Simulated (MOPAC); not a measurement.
# BSiH3BrO (SMILES [SiH3]O[B]Br) at MNDOD

What is the vertical ionisation energy of BSiH3BrO at MNDOD? 

The results are computed with MOPAC 23.2.5.

14 further runs of the same task are left out: 14 set aside as unsound or not needed.

## Step 1: Starting point

BSiH3BrO: 7 atoms, total charge 0, spin state doublet. SMILES: `[SiH3]O[B]Br`. The shape was relaxed beforehand at MNDOD. This is one conformer, not always the lowest.

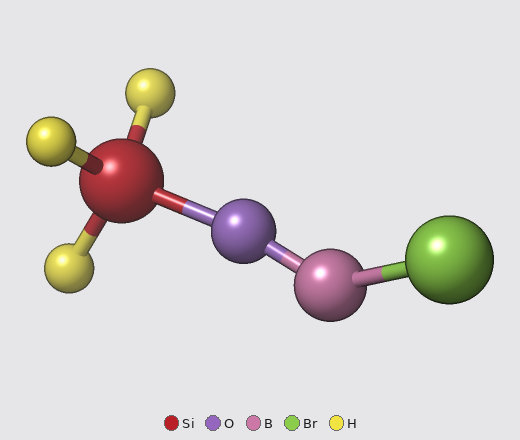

Viewed from a chosen angle; silicon red, oxygen purple, boron pink, bromine green, hydrogen yellow.

## Step 2: Vibrational wavenumbers at MNDOD

calc.mop

```
charge=0 thermo(200,600,200) uhf force mndod aux(precision=6) threads=1
BBrH3OSi frequencies

Si 0.061976 1 1.389228 1 0.194619 1
O -0.142546 1 -0.330912 1 0.113722 1
B -0.441694 1 -1.575405 1 0.243401 1
Br 0.015842 1 -3.189838 1 -0.607166 1
H -0.553753 1 1.960821 1 -0.935316 1
H -0.540170 1 1.866740 1 1.374793 1
H 1.441951 1 1.669118 1 0.202277 1
```

Run with:

```
$ mopac calc.mop
```

calc.out:

```text
MOPAC v23.2.5
MNDOD CALCULATION RESULTS
[...]
           Empirical Formula: H3 O Si B Br  =     7 atoms
      MOLECULAR POINT GROUP   :   C1
[...]
 DIPOLE           X         Y         Z       TOTAL
 POINT-CHG.    -1.650     0.354     0.009     1.688
 HYBRID        -1.030    -0.015     0.003     1.030
 SUM           -2.680     0.339     0.012     2.701
          GRADIENT NORM =   0.04971
[...]
          ZERO POINT ENERGY      22.195 KCAL/MOL
[...]
 FREQUENCY            21.96         Si1 -- H 6         +33.3% (999.0%)      0.2%
[...]
 FREQUENCY            77.11         Si1 -- O 2         +37.7% (526.6%)      0.2%
[...]
 FREQUENCY          1718.31         O 2 -- B 3         +62.5% ( 99.0%)     99.6%
[...]
 FREQUENCY          2404.06         Si1 -- H 6         +67.2% ( 82.7%)     99.7%
[...]
 FREQUENCY          2405.37         Si1 -- H 5         +54.7% ( 74.6%)     99.1%
[...]
 FREQUENCY          2413.48         Si1 -- H 5         +36.1% ( 59.2%)     98.8%
[...]
   TEMP. (K)   PARTITION FUNCTION   H.O.F.    ENTHALPY  HEAT CAPACITY ENTROPY
                                   KCAL/MOL   CAL/MOLE    CAL/K/MOL  CAL/K/MOL
 298.00  VIB.     0.1092D+03                  2102.1765    11.7639    16.3803
         ROT.     0.1374D+06                   888.3052     2.9809    26.4919
         INT.     0.1500D+08                  2990.4817    14.7448    42.8722
         TRA.     0.1564D+28                  1480.5087     4.9681    40.6720
         TOT.                      -77.240    4470.9904    19.7130    83.5442
 200.00  VIB.     0.3131D+02                  1097.9728     8.7429    12.3342
         ROT.     0.7556D+05                   596.1780     2.9809    25.3032
[...]
           FORCE CONSTANT IN CARTESIAN COORDINATES (Millidynes/A)
    ATOM   CHEMICAL       X               Y               Z
   NUMBER   SYMBOL  FORCE CONSTANT  FORCE CONSTANT  FORCE CONSTANT
      1      Si        6.325762        5.524721        5.573633
      2       O       13.833635        0.815200        0.441260
      3       B       12.191189        1.770799        0.037555
      4      Br        2.346067        0.933615        0.004845
      5       H        0.720661        0.744649        2.704249
      6       H        0.741439        2.955900        0.470612
      7       H        0.717866        1.452955        1.995835
[...]
 * JOB ENDED NORMALLY *
[...]
```

Run time: 0.24 s. Hardware: 1 thread of Intel Xeon Platinum 8375C at 2.90GHz (Ice Lake), shared host.

## Step 3: The singlet cation: a single-point energy at MNDOD

input.mop

```
MNDOD CHARGE=1 1SCF DISP AUX(PRECISION=6) T=10M THREADS=1
BBrH3OSi, MNDOD

Si 0.061976 1 1.389228 1 0.194619 1
O -0.142546 1 -0.330912 1 0.113722 1
B -0.441694 1 -1.575405 1 0.243401 1
Br 0.015842 1 -3.189838 1 -0.607166 1
H -0.553753 1 1.960821 1 -0.935316 1
H -0.540170 1 1.866740 1 1.374793 1
H 1.441951 1 1.669118 1 0.202277 1
```

Run with:

```
$ mopac input.mop
```

input.out:

```text
MOPAC v23.2.5
MNDOD CALCULATION RESULTS
[...]
           Empirical Formula: H3 O Si B Br  =     7 atoms
      MOLECULAR POINT GROUP   :   C1
[...]
     SCF FIELD WAS ACHIEVED
[...]
                              SUM =        118.49145 KCAL/MOL = FINAL HEAT OF FORMATION
          TOTAL ENERGY            =       -763.32232 EV
          ELECTRONIC ENERGY       =      -1875.22295 EV
          CORE-CORE REPULSION     =       1111.90063 EV
          COSMO AREA              =        136.91 SQUARE ANGSTROMS
          COSMO VOLUME            =        124.41 CUBIC ANGSTROMS
          IONIZATION POTENTIAL    =         16.285293 EV
          HOMO LUMO ENERGIES (EV) =        -16.285 -8.111
          NO. OF FILLED LEVELS    =         11
          MOLECULAR WEIGHT        =        137.8226         POINT GROUP:  C1
[...]
                             CARTESIAN COORDINATES
   1   Si        0.061976000     1.389228000     0.194619000
   2    O       -0.142546000    -0.330912000     0.113722000
   3    B       -0.441694000    -1.575405000     0.243401000
   4   Br        0.015842000    -3.189838000    -0.607166000
   5    H       -0.553753000     1.960821000    -0.935316000
   6    H       -0.540170000     1.866740000     1.374793000
   7    H        1.441951000     1.669118000     0.202277000
           Empirical Formula: H3 O Si B Br  =     7 atoms
      MOLECULAR POINT GROUP   :   C1
[...]
              NET ATOMIC CHARGES AND DIPOLE CONTRIBUTIONS
  ATOM NO.   TYPE          CHARGE      No. of ELECS.   s-Pop       p-Pop       d-Pop
    1         Si           1.265483        2.7345     0.98570     1.49212     0.25670
    2          O          -0.305234        6.3052     1.67114     4.63410
    3          B           0.296614        2.7034     1.27121     1.43217
    4         Br           0.512505        6.4875     1.94597     4.52958     0.01194
    5          H          -0.255239        1.2552     1.25524
    6          H          -0.260387        1.2604     1.26039
    7          H          -0.253741        1.2537     1.25374
 DIPOLE           X         Y         Z       TOTAL
 POINT-CHG.    -0.279     0.168     0.372     0.494
 HYBRID        -0.528     0.833     0.790     1.263
 SUM           -0.807     1.000     1.162     1.732
[...]
 * JOB ENDED NORMALLY *
[...]
```

It took 0.04 s on 1 thread of Intel Xeon Platinum 8375C at 2.90GHz (Ice Lake), shared host.

## Step 4: What came out

At MNDOD:

| quantity | value |
| --- | --- |
| run 2, MNDOD: heat of formation | -77.2 kcal/mol |
| run 2, MNDOD: lowest harmonic wavenumber | 22 cm⁻¹ |
| run 2, MNDOD: highest harmonic wavenumber | 2413 cm⁻¹ |
| run 2, MNDOD: zero-point energy | 92.9 kJ/mol |
| singlet cation: total energy | -28.05158 Eh |
| singlet cation: HOMO energy | -16.29 eV |
| singlet cation: LUMO energy | -8.11 eV |
| singlet cation: HOMO–LUMO gap | 8.17 eV |
| singlet cation: heat of formation | 118.5 kcal/mol |
| vertical ionisation energy (to the singlet cation) | 8.488 eV |

The vertical ionisation energy comes to 8.49 eV (819 kJ/mol). Only the singlet of the ionised species was computed; a triplet could lie lower. All 15 modes (run 2, MNDOD) are real, though the softest (22 cm⁻¹) is within numerical noise.
